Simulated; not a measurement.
**Single-point calculation, with input and output: AlNH2O**

System: AlNH2O.
Method: HF/def2-TZVPP, RHF.

The geometry was optimised with r2SCAN/def2-SVP.

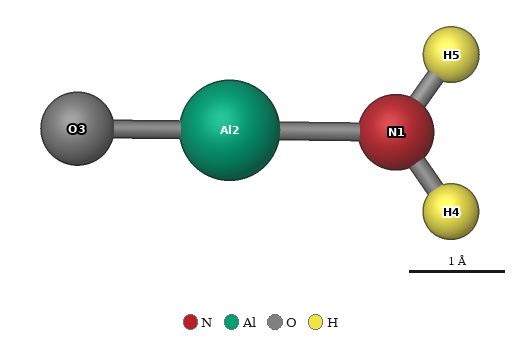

The structure (ball-and-stick view, seen on its broad side; atoms are numbered from 1 in the order of the input). Sticks mark near contacts.

### Key numbers

- outcome: converged
- total energy: −372.465738 hartree
- basis functions: 132
- SCF solution under orbital rotations: stable
- hardware: 1 thread of Arm Neoverse V1, 24 GiB of memory available, shared host
- wall time: 1.1 s
- peak memory: 0.17 GiB

### The input
```yaml
crystal:
  periodic: [false, false, false]
  atoms:
    - {symbol: N, position_ang: [-1.025816, 0.180765, -0.797751]}
    - {symbol: Al, position_ang: [0.379129, -0.013743, 0.243404]}
    - {symbol: O, position_ang: [1.664288, -0.193734, 1.196892]}
    - {symbol: H, position_ang: [-1.753574, -0.515291, -0.927310]}
    - {symbol: H, position_ang: [-1.227628, 1.003003, -1.358135]}
basis:
  gaussian: {orbitals: def2-TZVPP}
hamiltonian: {xc: hf}
```

Launch command:
```bash
dft run run.yaml --threads 1 --pin off --max-ram 3480MiB --events-out events.jsonl --progress --plain --runs-dir runs
```

### The program's output
```
Functional definition: HF
  name "HF"
  exchange = exact_x
  correlation = 0
809 factors; their error is unknown
mean field evaluation 1: about -10128.3713 eV, gradient 5.9e1 eV
mean field evaluation 2: about -10127.9280 eV, gradient 6.2e1 eV
mean field evaluation 4: about -10135.1978 eV, gradient 2.2e0 eV
mean field evaluation 8: about -10135.2177 eV, gradient 7.1e-2 eV
mean field -10135.30906446 eV, -372.4657381598 hartree, gradient 3.5e-5 eV, S^2 0.000000; 0 other end points of the search recorded, 0 dependent functions left out
reference -10135.30906446 eV, -372.4657381598 hartree; 15, 15 occupied and 117, 117 virtual orbitals, 809 factors
Total energy: -10135.30906446 eV, -372.4657381598 hartree
```
